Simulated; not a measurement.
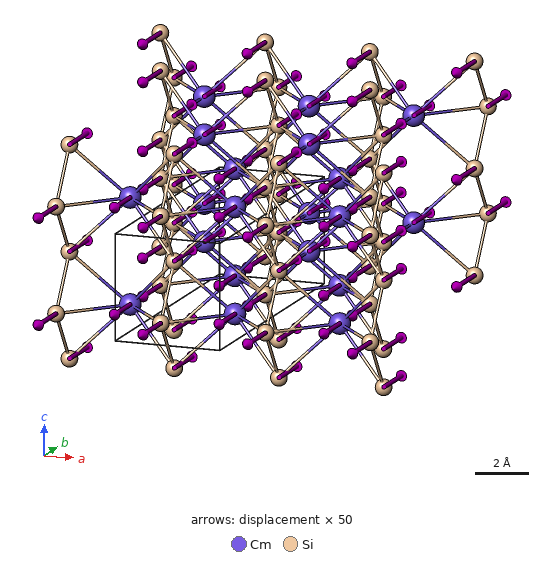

A relaxation of crystalline CmSi (built on the CrB type) (coarse preliminary run). The starting structure is drawn; purple arrows show the displacements (the part carried along by the change of the cell is left out), 50 times their true length.

A ball-and-stick model of the conventional cell (2 times the calculation's cell), repeated 2 × 1 × 2 with one cell outlined, seen slightly off an axis. Lengths and directions refer to the drawn axes.

Level of theory: DFT PBE+U, scalar-relativistic, plane waves, PAW. (plane-wave cutoff 420 eV; k-point mesh 6 × 6 × 4; occupations gaussian; smearing width 0.05 eV; U Cm 4.0 eV; collinear spin; cell relaxed at fixed volume; force threshold 0.04 eV/Å; at most 40 steps)

Question: Describe the change and its energy.

Answer: The largest moves relative to the cell, 0.046 Å, are those of Si atoms. Largest moves by element: Si 0.046 Å, Cm 0.042 Å. The drawn cell changes at constant volume: a 4.262 → 4.421 Å (+3.7 %), b 11.263 → 11.177 Å (−0.8 %), c 4.200 → 4.080 Å (−2.9 %). Near-neighbour distances that change, for instance: Cm–Si 3.177 → 3.221 Å, Cm–Si 3.275 → 3.245 Å, Cm–Si 3.129 → 3.118 Å. The space group stays Cmcm (No. 63). After 2 accepted moves (3 points after the start) the energy has fallen by 13.2 meV per atom. Largest force component: 0.22 eV/Å at the start, 0.036 eV/Å at the end. The pressure goes from −5.85 to −5.89 GPa. At 1 point the geometry stayed and the basis and grid were re-selected for the new cell (energy shift of 0.1 meV per atom at most each time). The run may lie on a higher electronic state than the lowest, so the end point isn't shown to be the ground-state structure.

Limits of the set-up: the k-point mesh is coarse for a cell with partly filled bands.

The PBE+U fixed-volume relaxation behind this (4 atoms in its input) needed 34 s (wall time) on 4 threads (processor not recorded). The program was a development build.
